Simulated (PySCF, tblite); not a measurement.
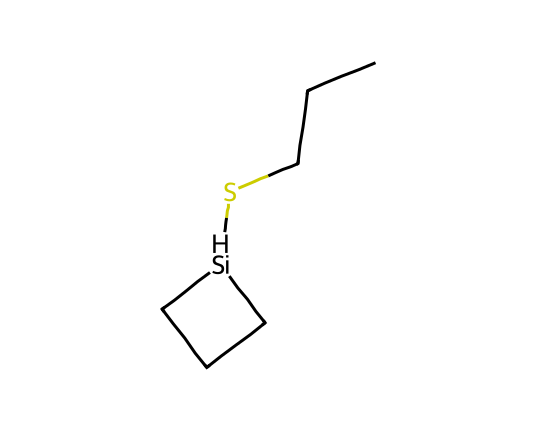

A structural formula.

Transcribe the drawing into SMILES.

Answer. CCCS[SiH]1CCC1

What is the molecular formula?

Answer. C6H14SSi.

An optimisation with GFN2-xTB gave a structure of which point group?

Answer. C1. Other conformers may differ.

More results for the same structure follow; atom numbers are the same in all pictures, views and colours differ. Computed geometry: GFN2-xTB optimisation. A GFN2-xTB frequency run at this geometry shows a minimum.

### Shape

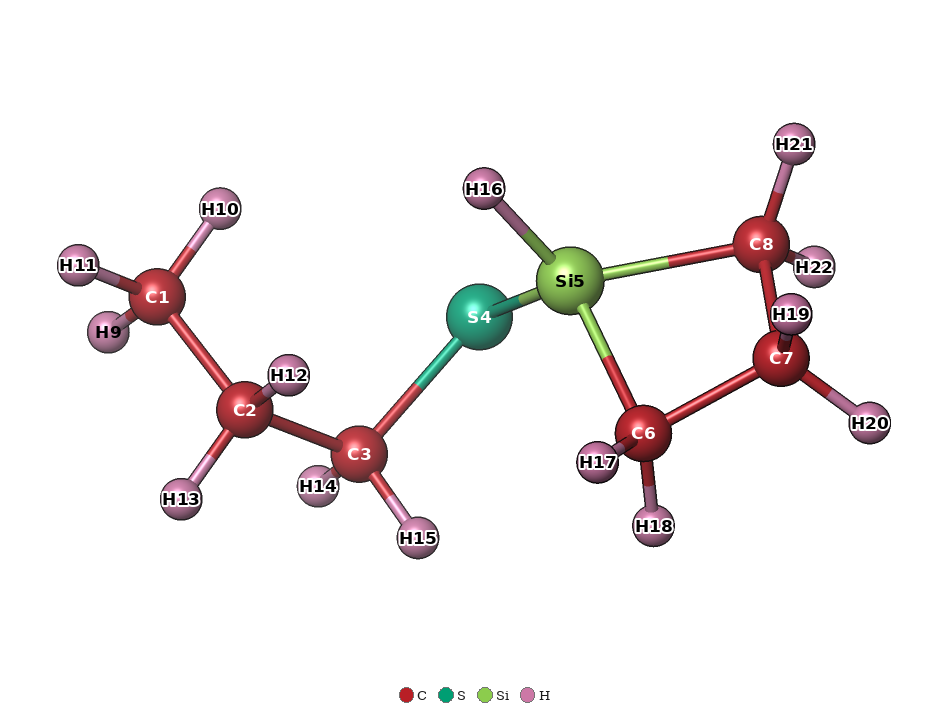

The atoms are numbered. A GFN2-xTB frequency run at this geometry shows a minimum.

Estimate the angles C2–C3–S4, C2–C3–H15, C3–C2–H12, C3–S4–Si5, S4–Si5–C8, Si5–C6–H18, Si5–C8–C7, Si5–C8–H21, C6–Si5–H16, C6–C7–C8, C7–C6–H18, C8–Si5–H16.

| angle | degrees |
| --- | --- |
| C2–C3–S4 | 113.6 |
| C2–C3–H15 | 111.1 |
| C3–C2–H12 | 109.3 |
| C3–S4–Si5 | 100.7 |
| S4–Si5–C8 | 117.1 |
| Si5–C6–H18 | 114.1 |
| Si5–C8–C7 | 90.1 |
| Si5–C8–H21 | 117.8 |
| C6–Si5–H16 | 115.4 |
| C6–C7–C8 | 100.1 |
| C7–C6–H18 | 111.4 |
| C8–Si5–H16 | 116.0 |

### Dipole moment

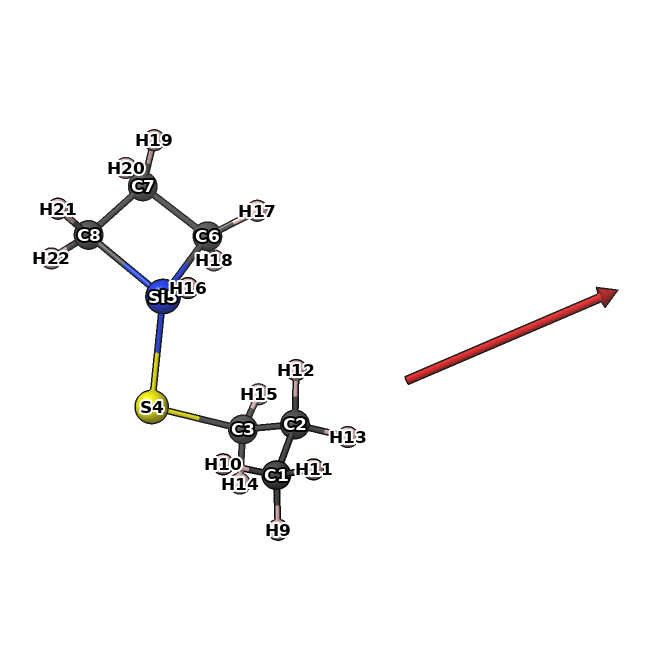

The arrow beside the molecule shows the direction of the dipole moment, from the negative to the positive end (its length means nothing). A GFN2-xTB frequency run at this geometry shows a minimum. Level of theory: PBE0/pcSseg-1, gas phase (PySCF 2.14.0).

How large is the dipole moment?

Answer. 1.67 D; it points from the side of H22 to the side of H17 (the outermost atoms at the two ends).

### NMR shielding

The questions are on isotropic NMR shieldings of the C atoms. A GFN2-xTB frequency run at this geometry shows a minimum. Level of theory: GIAO PBE0/pcSseg-1 NMR shielding, non-relativistic, gas phase (PySCF 2.14.0).

Which C atom is the most shielded (lowest chemical shift)?

Answer. C1 (173.7 ppm).

Which C atom is the least shielded (highest chemical shift)?

Answer. C3 (150.8 ppm).

How wide is the range of C shifts?

Answer. 22.9 ppm.

List the isotropic NMR shieldings of the C atoms.

| atom | σ (ppm) |
| --- | --- |
| C1 | 173.7 |
| C2 | 158.8 |
| C3 | 150.8 |
| C6 | 169.5 |
| C7 | 167.2 |
| C8 | 169.6 |

### Ring current

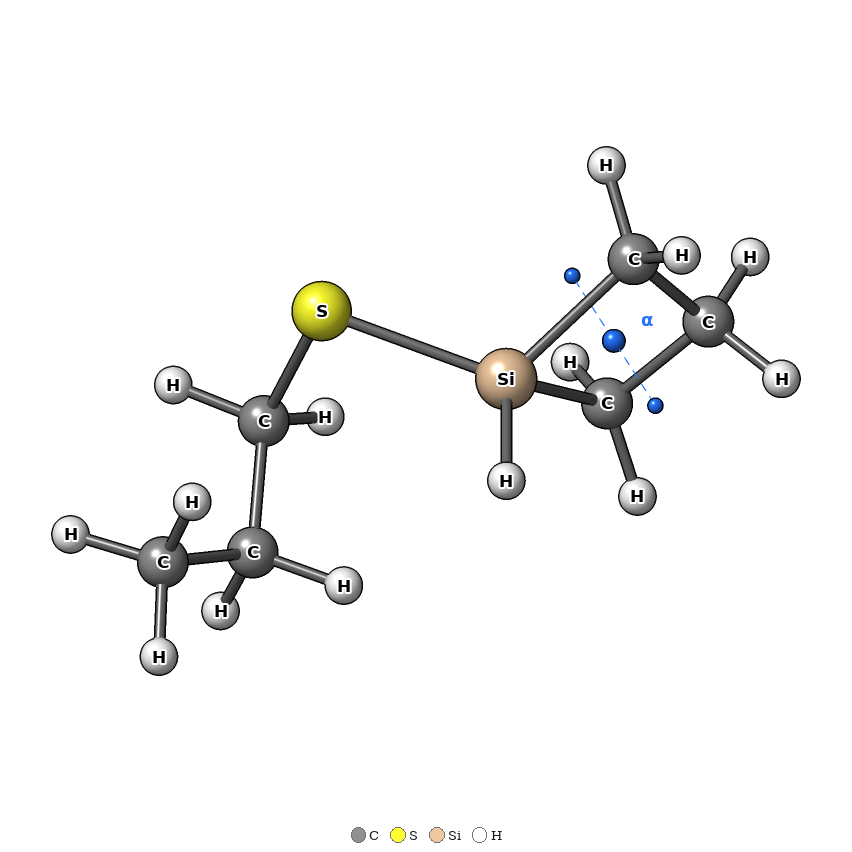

The small points mark where nucleus-independent chemical shifts (NICS) were computed: at the centre of each lettered ring and 1 Å above and below it. A GFN2-xTB frequency run at this geometry shows a minimum. Properties computed with GIAO PBE0/pcSseg-1 NMR shielding, non-relativistic, gas phase (PySCF 2.14.0).

Give NICS(0), NICS(1) and the out-of-plane component NICS(1)zz for each ring (means of the two sides).

```csv
ring,members,NICS(0),NICS(1),NICS(1)zz
α,C3Si,0.9,−0.6,5.3
```

Values in ppm.

The geometry is semi-empirical. Around Si such bond lengths and angles can be off by a tenth of an ångström or more and by several degrees, and values that hang on the shape move with them.

Wall time with 22 atoms in the input: PBE0/pcSseg-1 NMR shielding in PySCF, 78 s, on one thread of Intel Xeon Platinum 8488C. Time covers all that its run computed. The hosts were shared, so times are rough.
